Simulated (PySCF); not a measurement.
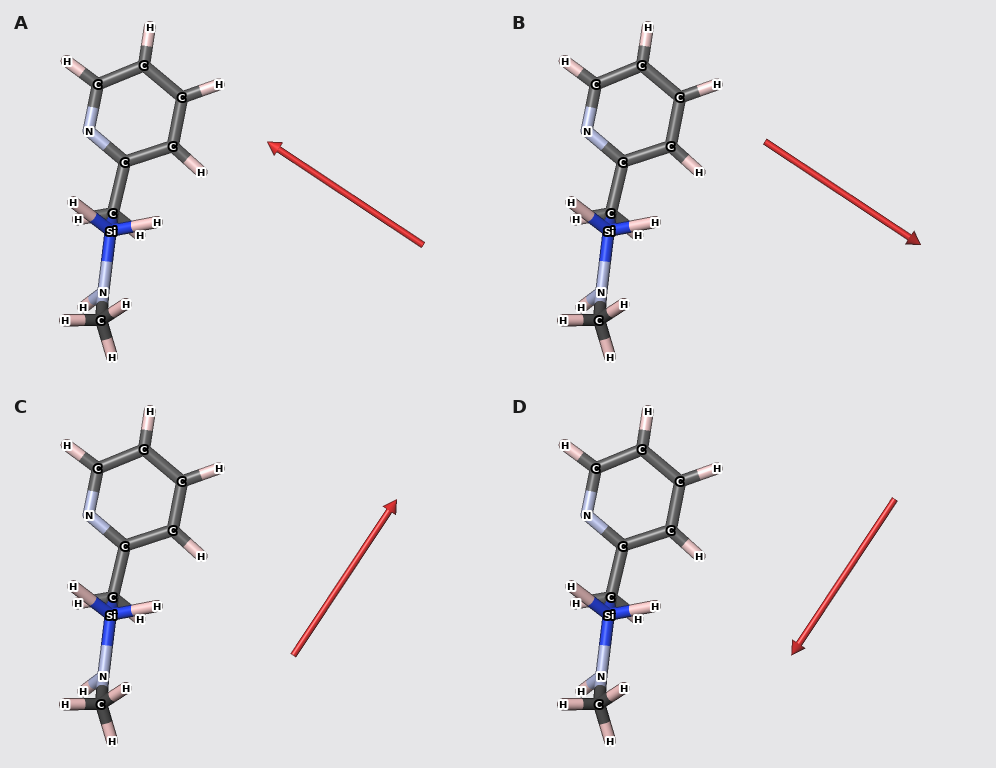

The same molecule four times, each with an arrow. Computed geometry: GFN2-xTB optimisation. No frequency run is at hand to confirm it as a minimum. Level of theory: PBE0/pcSseg-1, gas phase (PySCF 2.14.0).

**Which arrow points along the dipole moment, from the negative to the positive end?**

B. The dipole moment is 1.21 D.

The geometry is semi-empirical. Around Si such bond lengths and angles can be off by a tenth of an ångström or more and by several degrees, and values that hang on the shape move with them.

The PBE0/pcSseg-1 NMR shielding run behind this (22 atoms in its input) took 2.1 min of wall time on one thread of Arm Neoverse N1, with a peak memory of 1.1 GiB. The host was shared, so the time is rough.
